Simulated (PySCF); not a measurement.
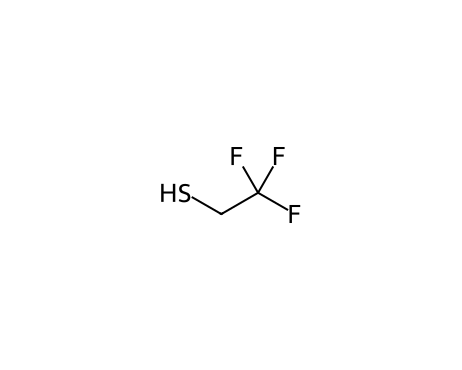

Source: calculation with PySCF.

Question: Give its SMILES.

Answer: FC(F)(F)CS

Question: What is the molecular formula?

Answer: C2H3F3S.

Question: An optimisation with PBE0-D3(BJ)/def2-SVP gave a structure of which point group?

Answer: C1.

The PBE0-D3(BJ)/def2-SVP geometry optimisation behind this (9 atoms in its input) took 17 s of wall time on one thread (processor not recorded).
